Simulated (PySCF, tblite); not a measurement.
# C8H8O2: Lewis adducts, NMR shifts, part 3 of 4

tblite 0.8.0 and PySCF 2.14.0. Atoms count from 0.

## 16. Single point (C9H11O2−): wB97X-D3(BJ)/ma-def2-SVP in dichloromethane

Geometry: PBE0-D3(BJ)/ma-def2-SVP.

Job settings and geometry (Å):

```
{"job": {"kind": "sp", "xc": "wB97X", "basis": "ma-def2-SVP", "d3": "d3bj", "grid": 2, "solvent": "dichloromethane"}, "charge": -1, "multiplicity": 1}
C     -1.788095    -1.205549    -0.202893
C     -0.351159    -0.771798    -0.108607
C      0.662712    -1.713546    -0.332157
C      2.014798    -1.378655    -0.258457
C      2.367305    -0.065088     0.044322
C      1.367402     0.883149     0.265521
C      0.006621     0.562906     0.192703
C     -1.081713     1.659760     0.425173
O     -2.004831     1.683365    -0.507539
O     -0.368223     2.954136     0.462057
H     -2.385944    -0.358903    -0.580672
H     -1.890877    -2.091020    -0.850512
H     -2.184094    -1.476815     0.791626
H      0.375805    -2.741792    -0.580122
H      2.782187    -2.136801    -0.443232
H      3.421359     0.225502     0.102815
H      1.621666     1.920994     0.489380
H     -0.790914     3.359613    -0.305873
C     -1.628313     1.493393     1.866515
H     -2.371368     2.290509     2.024465
H     -2.130864     0.520184     1.976328
H     -0.836455     1.576735     2.630285
```

The log of the run:

```text
final grid: 182384 points
cycle   1  E = -500.0072224123  dE = -3.731e-03  |g| = 4.311e-02  |ddm| = 4.685e+00
cycle   2  E = -500.0075518771  dE = -3.295e-04  |g| = 3.785e-02  |ddm| = 7.037e-01
cycle   3  E = -500.0078861925  dE = -3.343e-04  |g| = 7.148e-03  |ddm| = 1.661e-01
cycle   4  E = -500.0079103654  dE = -2.417e-05  |g| = 3.964e-03  |ddm| = 8.049e-02
cycle   5  E = -500.0079156949  dE = -5.330e-06  |g| = 9.774e-04  |ddm| = 3.488e-02
cycle   6  E = -500.0079160836  dE = -3.886e-07  |g| = 3.294e-04  |ddm| = 1.242e-02
cycle   7  E = -500.0079161386  dE = -5.501e-08  |g| = 7.537e-05  |ddm| = 9.049e-03
cycle   8  E = -500.0079161449  dE = -6.288e-09  |g| = 2.785e-05  |ddm| = 3.671e-03
converged SCF energy = -500.0079161449
```

It took 20 s on 1 thread of Intel Xeon 6975P-C, shared host; peak memory 1.6 GiB.

## 17. Single point (CH₃−): wB97X-D3(BJ)/ma-def2-SVP in dichloromethane

Geometry: PBE0-D3(BJ)/ma-def2-SVP.

Job settings and geometry (Å):

```
{"job": {"kind": "sp", "xc": "wB97X", "basis": "ma-def2-SVP", "d3": "d3bj", "grid": 2, "solvent": "dichloromethane"}, "charge": -1, "multiplicity": 1}
C      0.132473    -0.101303     0.226832
H      0.872309    -0.010293    -0.598983
H     -0.683927    -0.781647    -0.101811
H     -0.300412     0.903247     0.428426
```

The log of the run:

```text
final grid: 27328 points
cycle   1  E = -39.9322815961  dE = -2.580e-03  |g| = 3.734e-02  |ddm| = 2.533e-01
cycle   2  E = -39.9326501904  dE = -3.686e-04  |g| = 2.649e-02  |ddm| = 8.867e-02
cycle   3  E = -39.9328949759  dE = -2.448e-04  |g| = 5.641e-03  |ddm| = 3.165e-02
cycle   4  E = -39.9329491178  dE = -5.414e-05  |g| = 1.644e-03  |ddm| = 3.786e-02
cycle   5  E = -39.9329577283  dE = -8.611e-06  |g| = 3.713e-04  |ddm| = 1.754e-02
cycle   6  E = -39.9329580287  dE = -3.004e-07  |g| = 8.903e-05  |ddm| = 3.298e-03
cycle   7  E = -39.9329580415  dE = -1.277e-08  |g| = 1.698e-05  |ddm| = 5.828e-04
cycle   8  E = -39.9329580418  dE = -3.264e-10  |g| = 1.801e-06  |ddm| = 7.586e-05
converged SCF energy = -39.9329580418
```

Wall time 0.22 s (1 thread of Intel Xeon 6975P-C, shared host).

## 18. Lewis adducts: wB97X-D3(BJ)/ma-def2-SVP

This step combines the energies above: geometries from PBE0-D3(BJ)/ma-def2-SVP, zero-point and thermal terms from GFN2-xTB.

Job settings and geometry (Å):

```
{"job": {"kind": "la", "atoms": [7], "partners": ["H-", "CH3-"], "geom": {"xc": "PBE0", "basis": "ma-def2-SVP", "d3": "d3bj", "grid": 1}, "level": {"xc": "wB97X", "basis": "ma-def2-SVP", "d3": "d3bj", "solvents": ["dichloromethane"]}}, "charge": 0, "multiplicity": 1}
C     -1.869876    -1.111900    -0.365791
C     -0.444427    -0.707816    -0.134043
C      0.542209    -1.701626    -0.104569
C      1.886288    -1.404412     0.102192
C      2.287088    -0.082714     0.289170
C      1.330238     0.923371     0.267402
C     -0.026480     0.630226     0.058349
C     -1.005877     1.745236     0.045004
O     -2.195705     1.641416    -0.141040
O     -0.441406     2.946451     0.269217
H     -2.279551    -0.644819    -1.273087
H     -1.940814    -2.203568    -0.465686
H     -2.523379    -0.785629     0.455638
H      0.238953    -2.741624    -0.249245
H      2.623730    -2.210765     0.117464
H      3.338326     0.163379     0.451925
H      1.625090     1.962779     0.412837
H     -1.159732     3.594583     0.238513
```

Output (the driver's rows laid out field by field):

```text
Lewis adducts, wB97X-D3(BJ)/ma-def2-SVP // PBE0-D3(BJ)/ma-def2-SVP

row 1
  formula                 C8H9O2
  charge                  -1
  multiplicity            1
  smiles                  Cc1ccccc1[C@@H]([O-])O
  kept                    yes
  pieces                  1
  point_group             C1
  partner                 H-
  start_atom              7
  bound_to                7 C 1.138
  nearest                 7 C 1.138
  parent_bonds_kept       yes
  electronic              172.61
  enthalpy                159.19
  free_energy             128.57
  solution                dichloromethane 69.29
  partner_charge          0.017

row 2
  formula                 C9H11O2
  charge                  -1
  multiplicity            1
  smiles                  Cc1ccccc1[C@](C)([O-])O
  kept                    yes
  pieces                  1
  point_group             C1
  partner                 CH3-
  start_atom              7
  bound_to                7 C 1.55
  nearest                 7 C 1.55
  parent_bonds_kept       yes
  electronic              242.85
  enthalpy                226.48
  free_energy             178.57
  solution                dichloromethane 150.25
  partner_charge          -0.091
```

It took 7.1 min on 1 thread of Intel Xeon 6975P-C, shared host.

Some single points behind these values are not shown above.

Energy given off on binding (kJ/mol, gas phase, 298 K for the thermal columns):

```
partner  nearest atom  electronic  enthalpy  free energy
     H-    C7, 1.14 Å       172.6     159.2        128.6
   CH3-    C7, 1.55 Å       242.8     226.5        178.6
```

Enthalpies in a continuum (kJ/mol, same sign): dichloromethane: H- 69.3, CH3- 150.2.

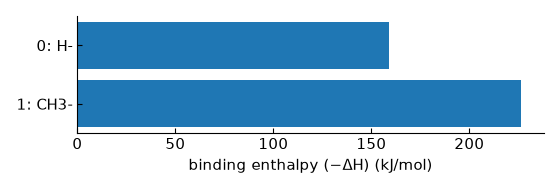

Energy given off on binding, as enthalpies.

## 19. NMR shifts: GIAO PBE0/pcSseg-1

The job, as its differences from that of step 18:

```diff
@@ -1,2 +1,2 @@
-{"job": {"kind": "la", "atoms": [7], "partners": ["H-", "CH3-"], "geom": {"xc": "PBE0", "basis": "ma-def2-SVP", "d3": "d3bj", "grid": 1}, "level": {"xc": "wB97X", "basis": "ma-def2-SVP", "d3": "d3bj", "solvents": ["dichloromethane"]}}, "charge": 0, "multiplicity": 1}
+{"job": {"kind": "nmr", "xc": "PBE0", "basis": "pcSseg-1", "pop": false}, "charge": 0, "multiplicity": 1}
 C     -1.869876    -1.111900    -0.365791
```

With the program's defaults for keys left out, this is: GIAO PBE0/pcSseg-1 NMR shielding, non-relativistic, gas phase.

The log of the run:

```text
coarse grid: 15824 points
cycle   1  E = -459.3186649357  dE =  1.801e+00  |g| = 9.358e-01  |ddm| = 4.230e+00
cycle   2  E = -459.0018116955  dE =  3.169e-01  |g| = 1.615e+00  |ddm| = 2.458e+00
cycle   3  E = -459.4686424899  dE = -4.668e-01  |g| = 3.061e-01  |ddm| = 1.812e+00
cycle   4  E = -459.4862050992  dE = -1.756e-02  |g| = 7.716e-02  |ddm| = 3.068e-01
cycle   5  E = -459.4870930198  dE = -8.879e-04  |g| = 2.664e-02  |ddm| = 7.002e-02
cycle   6  E = -459.4872541288  dE = -1.611e-04  |g| = 6.476e-03  |ddm| = 3.409e-02
cycle   7  E = -459.4872627350  dE = -8.606e-06  |g| = 2.991e-03  |ddm| = 9.077e-03
final grid: 155056 points
cycle   8  E = -459.5668419385  dE = -2.653e-05  |g| = 1.253e-02  |ddm| = 5.746e-02
cycle   9  E = -459.5667773163  dE =  6.462e-05  |g| = 2.153e-02  |ddm| = 3.369e-02
cycle  10  E = -459.5668752167  dE = -9.790e-05  |g| = 2.549e-03  |ddm| = 2.204e-02
cycle  11  E = -459.5668765839  dE = -1.367e-06  |g| = 4.570e-04  |ddm| = 2.337e-03
cycle  12  E = -459.5668766171  dE = -3.322e-08  |g| = 1.878e-04  |ddm| = 5.201e-04
cycle  13  E = -459.5668766244  dE = -7.350e-09  |g| = 6.853e-05  |ddm| = 2.234e-04
cycle  14  E = -459.5668766256  dE = -1.151e-09  |g| = 1.591e-05  |ddm| = 8.619e-05
cycle  15  E = -459.5668766256  dE = -5.446e-11  |g| = 4.237e-06  |ddm| = 1.788e-05
converged SCF energy = -459.5668766256

GIAO shielding tensors (ppm)
atom      isotropic    diamagn.    paramagn.     s11        s22        s33       span
  0 C      158.017     244.294     -86.276    144.301    153.738    176.014     31.713
  1 C       32.972     256.869    -223.897    -63.923    -12.070    174.908    238.831
  2 C       46.944     253.132    -206.188    -57.605     46.669    151.767    209.372
  3 C       45.220     254.337    -209.117    -66.899     29.695    172.864    239.763
  4 C       53.499     254.797    -201.298    -54.736     40.291    174.942    229.678
  5 C       45.895     248.961    -203.066    -59.657     24.353    172.989    232.646
  6 C       55.560     258.933    -203.373    -36.545     43.899    159.327    195.871
  7 C       14.428     248.341    -233.913    -82.087     51.111     74.259    156.345
  8 O      -97.881     404.832    -502.713   -338.204   -226.471    271.033    609.237
  9 O      127.751     390.512    -262.760    -16.637    144.441    255.450    272.087
 10 H       28.126      28.591      -0.465     23.065     27.852     33.460     10.395
 11 H       29.186      28.925       0.262     23.840     29.096     34.622     10.781
 12 H       28.093      28.682      -0.589     22.930     28.040     33.309     10.379
 13 H       23.889      32.157      -8.268     20.139     23.337     28.190      8.051
 14 H       23.716      29.622      -5.905     20.463     24.092     26.595      6.132
 15 H       23.867      29.729      -5.862     20.390     24.626     26.584      6.194
 16 H       22.851      31.746      -8.895     18.072     22.346     28.135     10.063
 17 H       25.502      29.373      -3.871     21.219     21.983     33.304     12.084
```

Run time: 23 s. Hardware: 1 thread of Intel Xeon 6975P-C, shared host; peak memory 1.1 GiB.

No reference compound was run at this level, so shieldings alone are listed. Atoms listed in one row are averaged.

```
        atoms                                      environment  σ (ppm)
           C7                           carboxylic acid carbon     14.4
           C1                      substituted aromatic carbon     33.0
           C3                                      aromatic CH     45.2
           C5                                      aromatic CH     45.9
           C2                                      aromatic CH     46.9
           C4                                      aromatic CH     53.5
           C6                      substituted aromatic carbon     55.6
           C0                methyl carbon on an aromatic ring    158.0
          H16                       hydrogen on an aromatic CH    22.85
          H14                       hydrogen on an aromatic CH    23.72
          H15                       hydrogen on an aromatic CH    23.87
          H13                       hydrogen on an aromatic CH    23.89
          H17              hydrogen on an acid hydroxyl oxygen    25.50
H10, H11, H12  hydrogen on a methyl carbon on an aromatic ring    28.47
           O8                                  carbonyl oxygen    -97.9
           O9                             acid hydroxyl oxygen    127.8
```

Ring of atoms C1, C2, C3, C4, C5, C6: NICS(0) -8.5, NICS(1) -11.2, NICS(1)zz -27.1 ppm (means of both faces).

## 20. NMR shifts (C₈H₉O₂−): GIAO PBE0/pcSseg-1

Job settings and geometry (Å):

```
{"job": {"kind": "nmr", "xc": "PBE0", "basis": "pcSseg-1", "pop": false}, "charge": -1, "multiplicity": 1}
C     -1.860049    -1.044110    -0.462587
C     -0.425036    -0.716409    -0.168761
C      0.504256    -1.734787     0.068613
C      1.839623    -1.452355     0.368607
C      2.255948    -0.123925     0.426758
C      1.337334     0.900294     0.182963
C     -0.001090     0.630080    -0.109431
C     -1.039301     1.750965    -0.326210
O     -1.987139     1.769441     0.577004
O     -0.320648     3.029912    -0.382302
H     -2.134988    -0.730740    -1.484612
H     -2.055482    -2.123934    -0.366201
H     -2.506125    -0.459050     0.211102
H      0.169022    -2.777358     0.025202
H      2.545922    -2.267531     0.554635
H      3.298405     0.117538     0.659811
H      1.638838     1.950067     0.211636
H     -0.790916     3.484892     0.328566
H     -1.400518     1.616244    -1.396654
```

With the program's defaults for keys left out, this is: GIAO PBE0/pcSseg-1 NMR shielding, non-relativistic, gas phase.

The log of the run:

```text
coarse grid: 16440 points
cycle   1  E = -459.8193861700  dE =  1.578e+00  |g| = 1.101e+00  |ddm| = 4.271e+00
cycle   2  E = -455.5218042335  dE =  4.298e+00  |g| = 3.232e+00  |ddm| = 1.533e+01
cycle   3  E = -459.8645072294  dE = -4.343e+00  |g| = 8.818e-01  |ddm| = 1.526e+01
cycle   4  E = -460.0585561342  dE = -1.940e-01  |g| = 2.147e-01  |ddm| = 1.192e+00
cycle   5  E = -460.0639147187  dE = -5.359e-03  |g| = 1.646e-01  |ddm| = 5.741e-01
cycle   6  E = -460.0702841213  dE = -6.369e-03  |g| = 4.742e-02  |ddm| = 2.444e-01
cycle   7  E = -460.0708113895  dE = -5.273e-04  |g| = 1.934e-02  |ddm| = 7.440e-02
cycle   8  E = -460.0708880872  dE = -7.670e-05  |g| = 3.726e-03  |ddm| = 2.293e-02
cycle   9  E = -460.0708909403  dE = -2.853e-06  |g| = 9.609e-04  |ddm| = 4.607e-03
final grid: 160432 points
cycle  10  E = -460.1524253359  dE = -3.974e-05  |g| = 1.221e-02  |ddm| = 5.855e-02
cycle  11  E = -460.1523907820  dE =  3.455e-05  |g| = 1.831e-02  |ddm| = 3.543e-02
cycle  12  E = -460.1524549999  dE = -6.422e-05  |g| = 2.352e-03  |ddm| = 2.433e-02
cycle  13  E = -460.1524561139  dE = -1.114e-06  |g| = 3.781e-04  |ddm| = 3.293e-03
cycle  14  E = -460.1524561337  dE = -1.985e-08  |g| = 1.927e-04  |ddm| = 6.068e-04
cycle  15  E = -460.1524561412  dE = -7.517e-09  |g| = 2.410e-05  |ddm| = 2.309e-04
cycle  16  E = -460.1524561413  dE = -6.742e-11  |g| = 1.761e-05  |ddm| = 4.732e-05
converged SCF energy = -460.1524561413

GIAO shielding tensors (ppm)
atom      isotropic    diamagn.    paramagn.     s11        s22        s33       span
  0 C      162.854     246.014     -83.160    146.990    158.685    182.887     35.897
  1 C       40.108     258.180    -218.073    -59.360      7.695    171.988    231.348
  2 C       52.851     252.188    -199.337    -51.642     61.879    148.315    199.958
  3 C       60.984     254.504    -193.519    -46.633     61.635    167.950    214.583
  4 C       57.755     254.988    -197.233    -50.579     55.866    167.977    218.556
  5 C       55.070     249.537    -194.467    -46.069     35.204    176.076    222.144
  6 C       17.432     261.631    -244.199    -66.947    -43.379    162.623    229.569
  7 C       81.225     232.034    -150.810     53.766     74.525    115.383     61.617
  8 O      188.410     399.541    -211.131     83.796    169.456    311.979    228.183
  9 O      192.485     389.804    -197.320     23.813    249.549    304.091    280.278
 10 H       28.861      29.048      -0.187     24.193     28.033     34.358     10.165
 11 H       30.117      29.926       0.192     25.285     29.946     35.121      9.835
 12 H       26.307      28.196      -1.889     19.019     27.388     32.515     13.496
 13 H       24.653      32.995      -8.342     21.229     24.150     28.579      7.350
 14 H       24.779      30.971      -6.192     21.445     25.773     27.118      5.673
 15 H       24.525      31.110      -6.585     21.109     25.411     27.055      5.946
 16 H       23.184      32.643      -9.459     18.159     21.910     29.483     11.324
 17 H       31.922      32.890      -0.968     28.037     28.956     38.773     10.736
 18 H       24.105      28.173      -4.068     19.376     24.802     28.136      8.760
```

It took 25 s on 1 thread of Intel Xeon 6975P-C, shared host; peak memory 1.1 GiB.

No reference compound was run at this level, so shieldings alone are listed. Atoms listed in one row are averaged.

```
        atoms                            environment  σ (ppm)
           C6                   carbon bonded to 3 C     17.4
           C1                   carbon bonded to 3 C     40.1
           C2                carbon bonded to 2 C, H     52.9
           C5                carbon bonded to 2 C, H     55.1
           C4                carbon bonded to 2 C, H     57.8
           C3                carbon bonded to 2 C, H     61.0
           C7             carbon bonded to C, 2 O, H     81.2
           C0                carbon bonded to C, 3 H    162.9
          H16     hydrogen on a carbon bonded to 2 C    23.18
          H18  hydrogen on a carbon bonded to C, 2 O    24.10
          H15     hydrogen on a carbon bonded to 2 C    24.52
          H13     hydrogen on a carbon bonded to 2 C    24.65
          H14     hydrogen on a carbon bonded to 2 C    24.78
H10, H11, H12       hydrogen on a carbon bonded to C    28.43
          H17      hydrogen on an oxygen bonded to C    31.92
           O8                     oxygen bonded to C    188.4
           O9                  oxygen bonded to C, H    192.5
```

Ring of atoms C1, C2, C3, C4, C5, C6: NICS(0) -8.6, NICS(1) -11.3, NICS(1)zz -27.4 ppm (means of both faces).

(Continued in part 4 of 4.)
